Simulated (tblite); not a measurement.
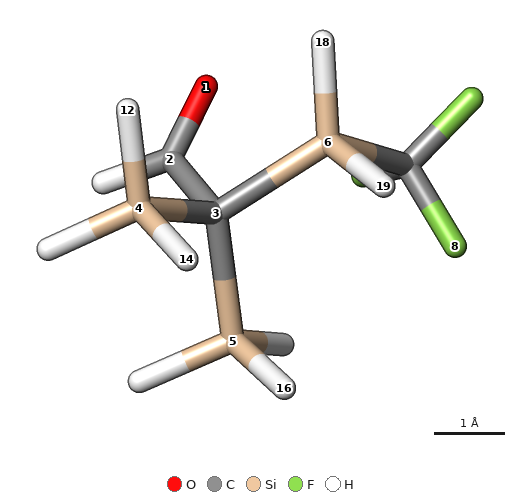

**Figure 1.** The structure (stick view, seen at a tilt; atoms are numbered from 1 in the order of the input).

## Run report: C3H9F3OSi3, frequency calculation

- system: C3H9F3OSi3
- method: GFN2-xTB harmonic vibrations, gas phase (tblite 0.8.0)

It belongs to a series of runs on one base structure; here: H on Si replaced by CF3.

### Input file
```
{"job": {"kind": "ir", "xc": "GFN2-xTB", "basis": "xTB"}, "charge": 0, "multiplicity": 1}
O      0.461393     1.891072    -0.970849
C     -0.522747     1.188342    -0.842915
C     -0.572938     0.200967     0.222987
Si    -1.922139     0.753480     1.466138
Si    -0.971486    -1.543570    -0.487655
Si     1.176330     0.418238     0.969053
C      2.435092    -0.375426    -0.280377
F      2.500877    -1.716276    -0.076088
F      2.159934    -0.235103    -1.588691
F      3.688617     0.078180    -0.105027
H     -1.383886     1.297131    -1.520363
H     -1.587526     2.086847     1.964469
H     -3.214555     0.788336     0.780357
H     -1.941346    -0.207808     2.564260
H     -0.029427    -1.906690    -1.539577
H     -0.914706    -2.475330     0.636573
H     -2.325131    -1.485500    -1.047929
H      1.651271     1.744964     1.329571
H      1.302568    -0.492604     2.119165
```

The first line tells a small driver script what to run in tblite; the rest is the geometry in Å.

Machine: 1 CPU thread, shared host.

Command:
```bash
OMP_NUM_THREADS=1 python <driver script> task.json out
```

### Log
```
mode    cm-1     km/mol
  1      23.8      0.41
  2      58.5      0.45
  3      69.2      1.88
  4     106.3      3.86
  5     115.7      1.89
  6     123.4      1.25
  7     135.3      4.44
  8     145.1     14.40
  9     169.1      9.75
 10     183.7      0.22
 11     235.1      2.89
 12     245.7     19.99
 13     310.9      2.81
 14     395.7     32.39
 15     417.9     23.22
 16     455.8      8.39
 17     465.8     10.26
 18     511.8     21.24
 19     516.9     42.56
 20     528.1      3.87
 21     529.1     32.92
 22     539.8     48.16
 23     569.3     14.85
 24     636.9     60.19
 25     662.4      6.51
 26     718.3    134.95
 27     747.8     31.72
 28     762.0    160.47
 29     769.9    698.27
 30     776.2    288.30
 31     789.3    274.71
 32     795.1     68.29
 33     807.4    231.00
 34     816.2    183.41
 35     936.0    197.17
 36     955.5     58.13
 37    1001.5    166.03
 38    1042.5    235.09
 39    1147.5    161.68
 40    1153.4    113.98
 41    1341.4     32.14
 42    1670.1    375.56
 43    2214.9    198.24
 44    2246.4    130.20
 45    2272.9    420.85
 46    2284.3    153.18
 47    2291.1    190.99
 48    2307.1    388.37
 49    2326.9    253.64
 50    2359.8    240.31
 51    2827.9    117.89
```

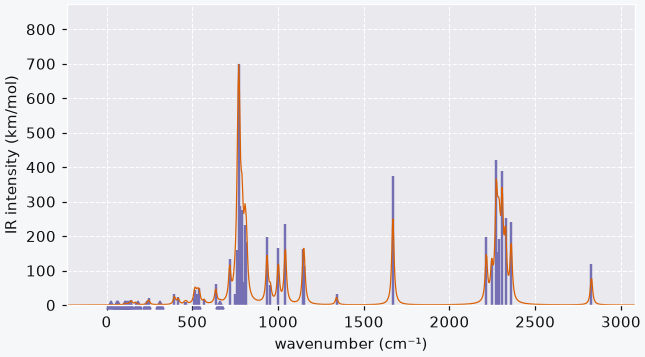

**Figure 2.** Harmonic infrared spectrum, unscaled: sticks (degenerate modes added up, dark ones marked on the axis) with a Lorentzian envelope of 16 cm⁻¹ full width, scaled to the tallest stick. 51 modes from 24 to 2828 cm⁻¹, none imaginary. The strongest line is at 770 cm⁻¹ (698 km/mol).

### Summary

- outcome: converged
- total energy: −937.4007 eV
- zero-point energy: 65.0640 kcal/mol
- wall time: 1.9 s
- peak memory: 0.18 GiB

Hardware used: one thread of Arm Neoverse N1. The machine was shared with other jobs.
